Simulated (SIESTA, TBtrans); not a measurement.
# 2 layers of MgO(001) between V(100) leads (relaxed at zero bias, lead layers held): electron transport, part 3 of 3

A study of how the conductance of 2 layers of MgO(001) between V(100) leads (relaxed at zero bias, lead layers held) changes with the level of theory. The current runs along the third cell vector; the first and last atoms are layers of the leads.

SIESTA 5.4.2 and TBtrans 5.4.2; PBE, numerical atomic orbitals (DZP), PseudoDojo norm-conserving files converted to PSML; other levels are named step by step (the session's first sound run).

So far, conductance (G₀): step 5 (T(E) at 0 V, case PBE, DZP, periodic) 0.0102. Also open channels of the lead: step 5 2.54.

## 6. Self-consistent junction, 0 V, case basis SZP

This step: PBE, numerical atomic orbitals (SZP), PseudoDojo norm-conserving files converted to PSML; periodic run of the junction (SIESTA 5.4.2).

Changed here: basis SZP. A smaller basis is cheaper as a rule and a larger one more complete; the conductance shows what that is worth. The electrode was run again at this level first.

File DEV.fdf:

```
SystemLabel DEV
NumberOfAtoms 20
NumberOfSpecies 3
%block ChemicalSpeciesLabel
  1 23 V
  2 8 O
  3 12 Mg
%endblock ChemicalSpeciesLabel
LatticeConstant 1.0 Ang
%block LatticeVectors
  2.990000 0.000000 0.000000
  0.000000 2.990000 0.000000
  0.000000 0.000000 28.845000
%endblock LatticeVectors
AtomicCoordinatesFormat Ang
%block AtomicCoordinatesAndAtomicSpecies
  0.000000 0.000000 0.747500 1
  1.495000 1.495000 2.242500 1
  0.000000 0.000000 3.737500 1
  1.495000 1.495000 5.232500 1
  0.000000 0.000000 6.727500 1
  1.495000 1.495000 8.222500 1
  -0.000000 0.000000 9.791513 1
  1.495000 1.495000 11.112910 1
  1.495000 1.495000 13.338467 2
  -0.000000 -0.000000 13.288193 3
  0.000000 0.000000 15.506809 2
  1.495000 1.495000 15.556553 3
  0.000000 -0.000000 17.732372 1
  1.495000 1.495000 19.053300 1
  0.000000 0.000000 20.622500 1
  1.495000 1.495000 22.117500 1
  0.000000 0.000000 23.612500 1
  1.495000 1.495000 25.107500 1
  0.000000 0.000000 26.602500 1
  1.495000 1.495000 28.097500 1
%endblock AtomicCoordinatesAndAtomicSpecies
XC.Functional GGA
XC.Authors PBE
PAO.BasisSize SZP
PAO.EnergyShift 0.01 Ry
PAO.SplitNorm 0.15
Mesh.Cutoff 300 Ry
ElectronicTemperature 300 K
Spin non-polarized
MaxSCFIterations 200
SCF.MustConverge true
SCF.DM.Tolerance 0.0001
SCF.H.Tolerance 0.001 eV
SCF.Mixer.Method Pulay
SCF.Mixer.Weight 0.05
SCF.Mixer.History 10
WriteMullikenPop 1
%block kgrid.MonkhorstPack
  10 0 0 0.0
  0 10 0 0.0
  0 0 2 0.0
%endblock kgrid.MonkhorstPack
%block TS.Elecs
  Left
  Right
%endblock TS.Elecs
%block TS.Elec.Left
  HS ELEC.TSHS
  DM-init bulk
  chemical-potential Left
  semi-inf-direction -A3
  electrode-position 1
  bulk true
  Eta 0.0001 eV
  Out-of-core true
  tbt.Out-of-core false
%endblock TS.Elec.Left
%block TS.Elec.Right
  HS ELEC.TSHS
  DM-init bulk
  chemical-potential Right
  semi-inf-direction +A3
  electrode-position end -1
  bulk true
  Eta 0.0001 eV
  Out-of-core true
  tbt.Out-of-core false
%endblock TS.Elec.Right
%block TS.ChemPots
  Left
  Right
%endblock TS.ChemPots
%block TS.ChemPot.Left
  mu V/2
  contour.eq
    begin
      C-Left
      T-Left
    end
%endblock TS.ChemPot.Left
%block TS.Contour.C-Left
  part circle
  from -100.0 eV + V/2 to -10 kT + V/2
  points 40
  method g-legendre
%endblock TS.Contour.C-Left
%block TS.Contour.T-Left
  part tail
  from prev to inf
  points 10
  method g-fermi
%endblock TS.Contour.T-Left
%block TS.ChemPot.Right
  mu -V/2
  contour.eq
    begin
      C-Right
      T-Right
    end
%endblock TS.ChemPot.Right
%block TS.Contour.C-Right
  part circle
  from -100.0 eV - V/2 to -10 kT - V/2
  points 40
  method g-legendre
%endblock TS.Contour.C-Right
%block TS.Contour.T-Right
  part tail
  from prev to inf
  points 10
  method g-fermi
%endblock TS.Contour.T-Right
TS.Elecs.Neglect.Principal true
TS.Contours.Eq.Pole 2.5 eV
%block TS.Contours.nEq
  neq
%endblock TS.Contours.nEq
%block TS.Contour.nEq.neq
  part line
  from -|V|/2 - 5 kT to |V|/2 + 5 kT
  delta 0.02 eV
  method mid-rule
%endblock TS.Contour.nEq.neq
Diag.ParallelOverK true
SaveElectrostaticPotential true
DM.UseSaveDM true
SolutionMethod diagon
TS.HS.Save true
```

Run with:

```console
OMP_NUM_THREADS=1 mpirun -n 4 siesta DEV.fdf > szp.scf0.out
```

Output:

```text
[...]
initatomlists: Number of atoms, orbitals, and projectors:     20   242   330
siesta: k-grid: Number of k-points = 116
Attempting to read DM from file... Failed...
InitMesh: MESH = 32 x 32 x 320 = 327680
[...]
iscf     Eharris(eV)        E_KS(eV)     FreeEng(eV)     dDmax    Ef(eV) dHmax(eV)
[...]
scf:   32   -36251.518238   -36251.518239   -36251.579317  0.000013 -5.663190  0.001827
   scf:   33   -36251.518242   -36251.518241   -36251.579318  0.000031 -5.663242  0.001365
   scf:   34   -36251.518248   -36251.518244   -36251.579318  0.000088 -5.663372  0.001123
   scf:   35   -36251.518250   -36251.518247   -36251.579319  0.000031 -5.663388  0.000902
[...]
SCF Convergence by DM+H criterion
max |DM_out - DM_in|         :     0.0000310865
max |H_out - H_in|      (eV) :     0.0009021024
SCF cycle converged after 35 iterations
siesta:         Total =  -36251.518247
siesta:         Fermi =      -5.663388
Job completed
```

Run time: 2.8 min. Hardware: 4 MPI ranks of Arm Neoverse N1, shared host; peak memory 0.95 GiB.

This step gave:

| Property | Result |
| --- | --- |
| free energy | -36251.5793 eV |
| Fermi energy | -5.663 eV |
| orbitals | 242 |
| lead step | 0.01413 eV |

The potential energy less E_F, planar mean oscillates, so the rows of the table below give means over windows of 1.53 Å about each position, cut where the curve ends. Its first 14 maxima inside the range that stand out by 2 % of the span (Å: eV): 1.5: -6.44, 3.0: -6.41, 4.5: -6.41, 5.9: -6.41, 7.5: -6.39, 9.0: -5.41, 10.5: -9.19, 12.2: -1.90, 14.4: -1.76, 16.7: -1.90, 18.4: -9.20, 19.8: -5.41, 21.4: -6.39, 22.9: -6.41. Its first 14 minima: 0.8: -20.7, 2.3: -21.0, 3.7: -20.9, 5.2: -21.0, 6.8: -20.9, 8.2: -20.9, 9.8: -21.2, 11.1: -21.4, 13.3: -19.9, 15.5: -19.9, 17.8: -21.4, 19.0: -21.2, 20.6: -20.9, 22.1: -20.9.

Electrostatic, planar mean. Table of potential energy less E_F, planar mean by z; means over each step:

| z (Å) | potential energy less E_F, planar mean (eV) |
| --- | --- |
| 0.77 | -12.8 |
| 2.29 | -12.9 |
| 3.82 | -12.9 |
| 5.35 | -12.9 |
| 6.88 | -12.9 |
| 8.41 | -12.6 |
| 9.95 | -13.9 |
| 11.47 | -11.4 |
| 13.00 | -10.8 |
| 14.53 | -5.12 |
| 16.06 | -9.32 |
| 17.59 | -12.6 |
| 19.12 | -13.2 |
| 20.65 | -12.7 |
| 22.18 | -12.9 |
| 23.71 | -12.9 |
| 25.24 | -12.9 |
| 26.77 | -12.9 |
| 28.30 | -14.4 |

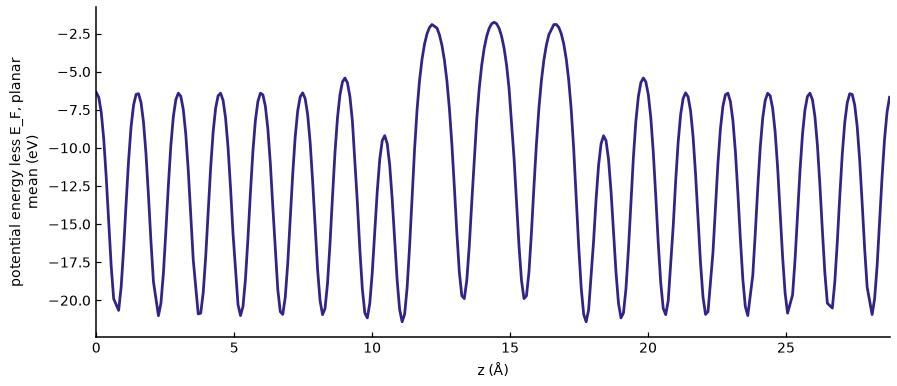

Potential energy less E_F, planar mean, plotted against z.

Counted from each run's Fermi level, the end layer's on-site energies lie 0.014 eV from those of the bulk electrode, a small step on average.

## 7. T(E) at 0 V, case basis SZP

This step: PBE, numerical atomic orbitals (SZP), PseudoDojo norm-conserving files converted to PSML; Hamiltonian of the periodic cell between leads' self-energies (TBtrans 5.4.2).

File TBT.fdf:

```
TS.Voltage 0 eV
TBT.HS DEV.TSHS
%block TBT.k
  18 0 0 0.0
  0 18 0 0.0
  0 0 1 0.0
%endblock TBT.k
%block TBT.Contour.line
  from -1.02 eV to 1.02 eV
  delta 0.04 eV
  method mid-rule
%endblock TBT.Contour.line
TBT.T.Bulk true
TBT.DOS.Gf true
TBT.T.Eig 0
TBT.Elecs.Eta 0.0001 eV
%include DEV.fdf
```

Run with:

```console
OMP_NUM_THREADS=1 mpirun -n 4 tbtrans TBT.fdf > szp.tbt0.out
```

Output:

```text
[set-up: chosen lines alone; mixer, timer, moment and ruler lines and repeats of a warning are left out throughout]
                           *  WELCOME TO TBtrans  *
reinit: Reading from file TBT.fdf
reinit: System Label: DEV
tbt: Number of transport k-points = 164
tbt: Electronic temperature (reference)             =  300.0000 K
tbt: No applied bias
tbt:           >> Electrodes <<
tbt: >> Left
tbt:   Chemical shift                               =    0.000000 eV
tbt:   Electronic temperature                       =  300.000000 K
[...]
tbt:   Chemical shift                               =    0.000000 eV
tbt:   Electronic temperature                       =  300.000000 K
tbt:   Electrode self-energy imaginary Eta          =  0.1000E-03 eV
ts:              >> TBtrans contour <<
 Left principal cell is perfect!
 Right principal cell is perfect!
Region (8): [A]-device
  [ 7 -- 14 ]
  [ 1 -- 6 ]
  [ 15 -- 20 ]
  [ 10 -- 14 ]
Region (2): [TRI] device region
tbt: [memory] sum of electrode and sparse: 6.340 MB
tbt: Estimated file size of DEV.TBT.nc: 7.827 MB
[...]
Currents (ensure entire Fermi function window):
Left -> Right, V [V] / I [A]:  0.00000     V /  0.00000     A
Left -> Right, V [V] / P [W]:  0.00000     V /  0.00000     W
```

The job ended after 2.9 min (4 MPI ranks; peak memory 0.2 GiB).

This step gave:

```yaml
transmission_at_the_fermi_level: 0.01165
open_channels_of_the_lead: 2.562
conductance: 0.01312 G₀
conductance_per_area: 1.14e13 S/m²
```

One spin. The transmission by energy, zero at the Fermi level:

| energy (eV) | transmission |
| --- | --- |
| -1.000 | 0.0289 |
| -0.880 | 0.0224 |
| -0.840 | 0.0388 |
| -0.760 | 0.0643 |
| -0.640 | 0.0189 |
| -0.520 | 0.0113 |
| -0.400 | 0.0418 |
| -0.280 | 0.0978 |
| -0.160 | 0.0548 |
| -0.040 | 0.0172 |
| 0.000 | 0.0116 |
| 0.040 | 0.00983 |
| 0.160 | 0.0236 |
| 0.280 | 0.0517 |
| 0.320 | 0.0867 |
| 0.400 | 0.0875 |
| 0.520 | 0.0165 |
| 0.640 | 0.00386 |
| 0.760 | 0.0141 |
| 0.880 | 0.0109 |
| 1.000 | 0.0280 |

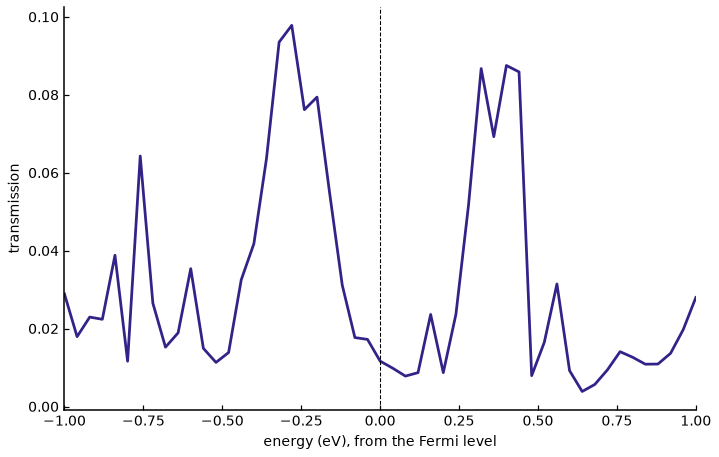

Transmission, plotted against energy.

The conductance is 0.0131 G0, 29 % over that of the case PBE, DZP, periodic. That is a thermal mean; T at the Fermi level itself gives 0.0116 G0. Per area that is a resistance of 0.0879 Ω µm².

## 8. The ladder of levels

This step: transmission of one junction over levels of basis, functional and code, with cost (SIESTA post-processed).

The levels are set side by side. They share one geometry, unless a row names other leads, so they differ by the settings that each row names.

Times from shared hosts. Ladder, by row:

| level | program | T at E_F, sum over listed spins | conductance (G0) | r.m.s. of T(E) from the first row | core-minutes, all zero-bias steps |
| --- | --- | --- | --- | --- | --- |
| PBE, DZP, periodic | TBtrans | 0.00943 | 0.01016 | 0 | 60.12 |
| basis SZP | TBtrans | 0.01165 | 0.01312 | 0.02207 | 24.42 |

1e-10 stands for smaller values and for energies where a level's lead has no channel. The transmission by energy, zero at the Fermi level:

| energy (eV) | PBE, DZP, periodic | basis SZP |
| --- | --- | --- |
| -1.000 | 0.00702 | 0.0289 |
| -0.800 | 0.0113 | 0.0116 |
| -0.600 | 0.0161 | 0.0354 |
| -0.400 | 0.0237 | 0.0418 |
| -0.320 | 0.0446 | 0.0935 |
| -0.280 | 0.0342 | 0.0978 |
| -0.200 | 0.0257 | 0.0794 |
| 0.000 | 0.00943 | 0.0116 |
| 0.200 | 0.00999 | 0.00869 |
| 0.320 | 0.0977 | 0.0867 |
| 0.400 | 0.0927 | 0.0875 |
| 0.600 | 0.00425 | 0.00921 |
| 0.800 | 0.0169 | 0.0126 |
| 1.000 | 0.0320 | 0.0280 |

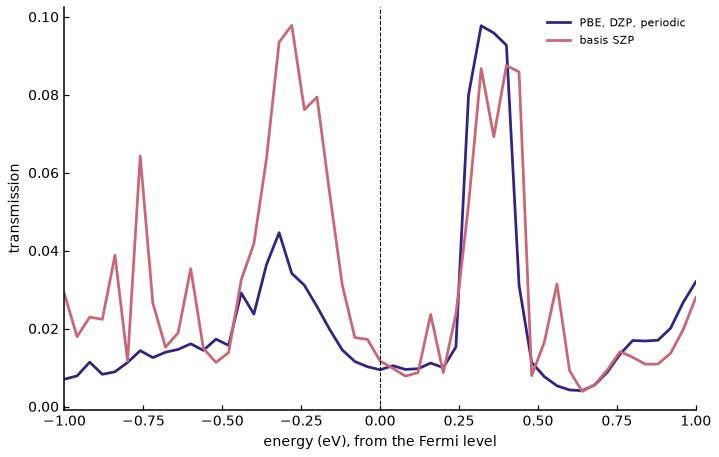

Transmission, plotted against energy.

## 9. What came out

```
conductance, PBE, DZP, periodic                                                      : 0.0102 G₀
conductance, basis SZP                                                               : 0.0131 G₀
largest force component left on a free atom in the relaxation shown, at its settings : 0.0887 eV/Å
```

What this shows: The conductance is 0.0102 G0 by PBE, DZP, periodic and spans 0.0102 (PBE, DZP, periodic) to 0.0131 G0 (basis SZP) over the 2 levels of the ladder counted here; side tests aren't counted. So the choice matters moderately. In the case PBE, DZP, periodic the junction passes 0.40 % of what the lead's channels allow, which is tunnelling. Among rungs that give a conductance the cost spans 24 to 60 core-minutes on shared hosts, where costs within about 30 % count as alike and the number of cycles enters too; no other level comes within 10 % of the conductance by PBE, DZP, periodic. In the case PBE, DZP, periodic T(E) doesn't run one way near the Fermi level; it lies from 0.0094 to 0.012 within 0.08 eV. The transverse mesh and the energy step were not refined, so the conductance is not shown to be converged. The barrier is strained to the lead's lattice, with one termination and registry; semilocal functionals give it too small a gap. Of the session's 8 records, 1 is not shown: repeated electrode runs and relaxations, cycles of the same form as earlier ones, some side tests of settings, or summaries that rest on unsound runs.

[Logs are printed without paths, hosts, clocks, repeated set-up lines and the standing remarks that a program may print on its own settings, such as how far it seeks lower states.]

[Hosts, paths, dates, database ids (printed as entryN), source tags and the programs' standing remarks are cut or masked in the printed files.]

[The hand estimate by Mott's formula is printed only where it lies within 25 % of the full integral.]
